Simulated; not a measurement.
A series of calculations on BH3SOClF

### Relaxation

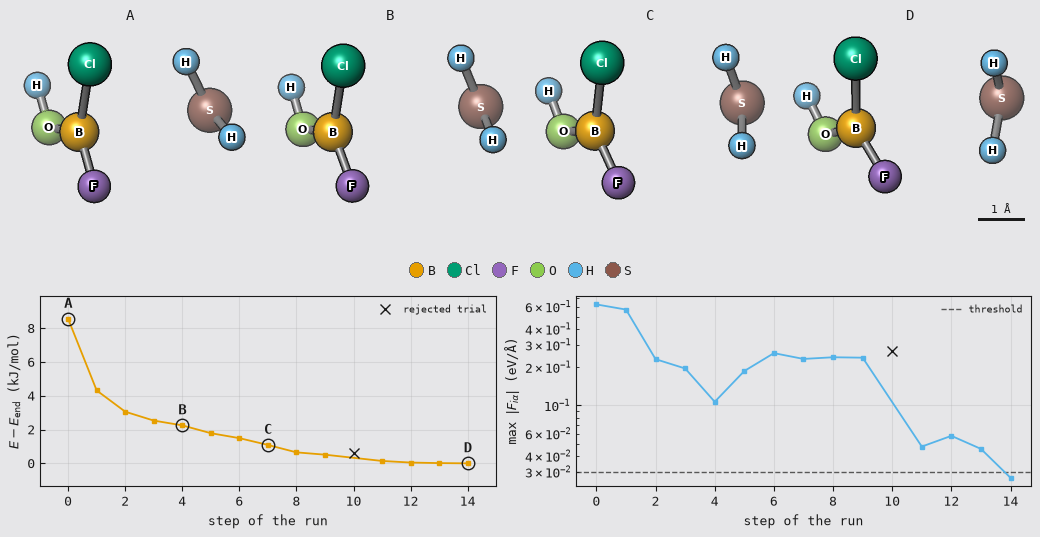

Frames of a relaxation of BH₃SOClF, marked on the history of the run. A ball-and-stick model, seen at a tilt.

The run was meant to prepare an end point of a later path (reaction) calculation, from a guessed geometry; whether the relaxed structure still is that end point isn't judged here.

These are results of RKS PBE/def2-SVP, not measurements.

The input:
```yaml
crystal:
  periodic: [false, false, false]
  atoms:
    - { symbol: B, position_ang: [0.061233, -0.321411, 0.059998] }
    - { symbol: Cl, position_ang: [-0.137203, -0.883877, 1.801345] }
    - { symbol: F, position_ang: [1.296451, -0.165877, -0.397978] }
    - { symbol: O, position_ang: [-0.996641, -0.261193, -0.776065] }
    - { symbol: H, position_ang: [-1.832082, -0.479854, -0.327662] }
    - { symbol: S, position_ang: [-0.098975, 2.604089, 1.057099] }
    - { symbol: H, position_ang: [1.20333, 2.481622, 1.438772] }
    - { symbol: H, position_ang: [-0.495213, 1.656601, 1.986192] }
basis:
  gaussian: { orbitals: def2-SVP }
hamiltonian:
  xc: pbe
relax:
  f_tol: 0.03
  max_steps: 50
```

Command:
```bash
dft run input.yaml --threads 2 --pin off --max-ram 3072MiB --backend cpu --events-out ev --progress --plain --runs-dir out
```

Q: Describe the path.

A: The atom that moves furthest after the best rigid fit is H8 (0.73 Å). Largest moves by element: H 0.73 Å, S 0.38 Å, Cl 0.35 Å, F 0.32 Å, O 0.17 Å, B 0.12 Å. Near-neighbour distances that change, for instance: B1–Cl2 1.841 → 1.783 Å, S6–H8 1.385 → 1.362 Å, B1–F3 1.327 → 1.334 Å. Over 13 accepted moves (14 points after the start) the energy falls by 8.56 kJ/mol. The largest force component goes from 0.62 to 0.027 eV/Å. The line search rejected the trial step at point 10 of the run, counted from 0. Cost: 32 s on 2 threads of Arm Neoverse V1, with other jobs on the host, peak memory 0.17 GiB. From step 0 to 4: H8 moves most (0.33 Å), energy −6.31 kJ/mol. From step 4 to 7: H7 moves most (0.29 Å), energy −1.16 kJ/mol. From step 7 to 14: H7 moves most (0.36 Å), energy −1.09 kJ/mol.

| step | E − E(0), kJ/mol | largest force component, eV/Å | note |
| --- | --- | --- | --- |
| 0 | 0.00 | 0.6249 |  |
| 1 | -4.24 | 0.5691 |  |
| 2 | -5.50 | 0.2315 |  |
| 3 | -6.02 | 0.1955 |  |
| 4 | -6.31 | 0.1068 |  |
| 5 | -6.77 | 0.1868 |  |
| 6 | -7.06 | 0.2583 |  |
| 7 | -7.47 | 0.2325 |  |
| 8 | -7.90 | 0.2397 |  |
| 9 | -8.04 | 0.2378 |  |
| 10 | -7.96 | 0.2683 | rejected |
| 11 | -8.41 | 0.0474 |  |
| 12 | -8.51 | 0.0576 |  |
| 13 | -8.54 | 0.0455 |  |
| 14 | -8.56 | 0.0269 |  |

Limits of the set-up: the start holds two separate molecules, 2.6 Å apart at their closest, whose relative position is a soft coordinate and is computed without a dispersion correction.

### Relaxation

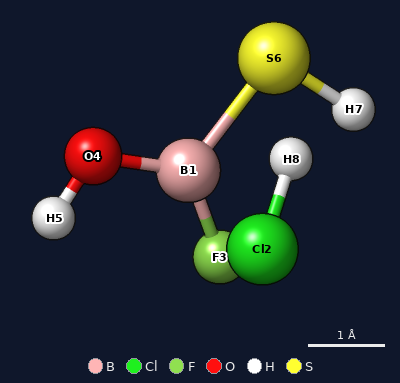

BH3SOClF, before the relaxation. The picture is a ball-and-stick view, seen from a free direction.

The run was meant to prepare an end point of a later path (reaction) calculation, from a guessed geometry; whether the relaxed structure still is that end point isn't judged here.

Theory: RKS PBE/def2-SVP.

Input file:
```yaml
crystal:
  periodic: [false, false, false]
  atoms:
    - { symbol: B, position_ang: [-0.113232, 0.583609, -0.1054] }
    - { symbol: Cl, position_ang: [-0.213118, -0.567339, 2.734933] }
    - { symbol: F, position_ang: [1.034296, -0.087632, -0.283458] }
    - { symbol: O, position_ang: [-1.323201, 0.075681, -0.438335] }
    - { symbol: H, position_ang: [-1.267837, -0.858341, -0.714921] }
    - { symbol: S, position_ang: [-0.073289, 2.36037, 0.486862] }
    - { symbol: H, position_ang: [1.278982, 2.371165, 0.654317] }
    - { symbol: H, position_ang: [-0.321701, 0.752588, 2.507702] }
basis:
  gaussian: { orbitals: def2-SVP }
hamiltonian:
  xc: pbe
relax:
  f_tol: 0.03
  max_steps: 50
```

Launched with:
```bash
dft run input.yaml --threads 2 --pin off --max-ram 3072MiB --backend cpu --events-out ev --progress --plain --runs-dir out
```

**Predict the outcome.**

Over 5 accepted moves (7 points after the start) the energy falls by 1.86 kcal/mol. Largest force component: 0.82 eV/Å at the start, 0.028 eV/Å at the end. The line search rejected the trial steps at points 4, 5 of the run, counted from 0. Cl2 moves most after the best rigid fit: 0.48 Å. Largest moves by element: Cl 0.48 Å, F 0.21 Å, H 0.21 Å, S 0.20 Å, B 0.11 Å, O 0.10 Å. Among the contacts that change: B1–S6 1.873 → 1.840 Å, Cl2–H8 1.344 → 1.317 Å. The run took 18 s on 2 threads of Arm Neoverse V1, on a shared host, peak memory 0.17 GiB.

History of the run:

```csv
step,"E − E(0), kcal/mol","largest force component, eV/Å",note
0,0.00,0.8167,
1,-0.70,1.0652,
2,-1.37,0.6048,
3,-1.73,0.2046,
4,-1.32,0.5326,rejected
5,-1.22,0.8380,rejected
6,-1.85,0.1272,
7,-1.86,0.0282,
```

Final geometry:

```xyz
8

B    -0.1261    0.5848   -0.2126
Cl   -0.1897   -0.3746    3.1771
F     1.0253   -0.0471   -0.4909
O    -1.3319    0.0636   -0.5352
H    -1.2583   -0.8307   -0.9182
S    -0.1064    2.2241    0.6228
H     1.2506    2.2725    0.7235
H    -0.2627    0.7375    2.4752
```

The end point in the same view:

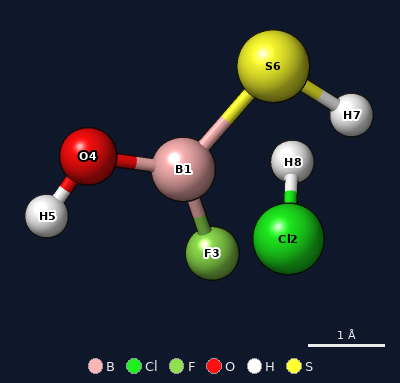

Limits of the set-up: the start holds two separate molecules, 2.6 Å apart at their closest, whose relative position is a soft coordinate and is computed without a dispersion correction.

### Path

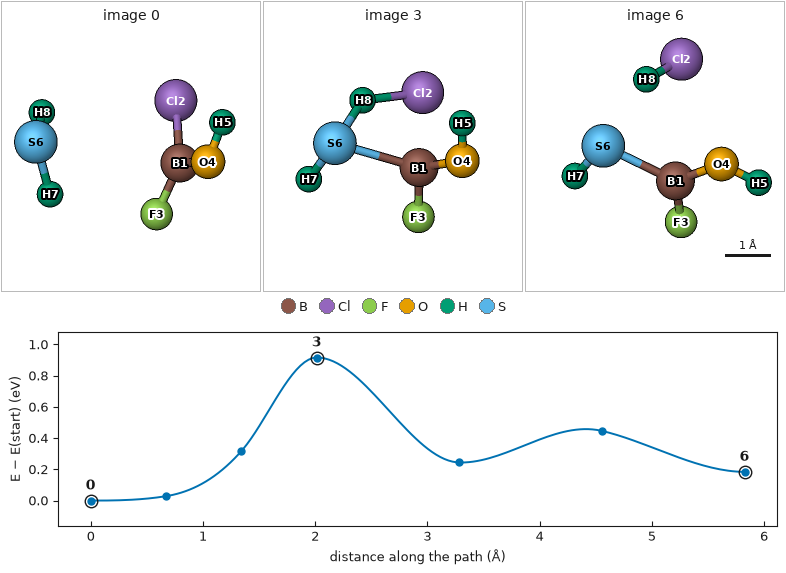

A nudged-elastic-band calculation for BH$_{3}$SOClF, made up at the start of BHOClF and H2S. Images are numbered from 0 (start) to 6 (end). The picture is a ball-and-stick view, seen at a tilt.

These are results of RKS PBE/def2-SVP, not measurements. Set-up: 5 movable images; climbing image; force threshold 0.05 eV/Å; iteration limit 60; starting path through a guess of the saddle point.

**What happens along the path, and what is the barrier?**

The path has more than one stage, and so few images may leave a stage unresolved. Breaking: B1–Cl2 (1.78 → 2.22 at the top → 3.52 Å), S6–H8 (1.36 → 1.62 at the top → 2.38 Å). Forming: B1–S6 (3.44 → 2.05 at the top → 1.84 Å), Cl2–H8 (3.18 → 1.60 at the top → 1.32 Å). The energy climbs by 0.92 eV to image 3 and then falls by 0.73 eV, so the end point sits at +0.18 eV. The profile has 2 maxima (images 3, 5) with a dip at image 4 (+0.24 eV), so the process runs in steps. The band converged in 43 iterations. The largest component of the band force went from 28 to 0.047 eV/Å. The climbing image converged on the top of the path. Its vibrational analysis gives one imaginary mode (607i cm⁻¹), as a transition state must have.

Limits of the set-up: the start holds two separate molecules, 2.6 Å apart at their closest, whose relative position is a soft coordinate and is computed without a dispersion correction.
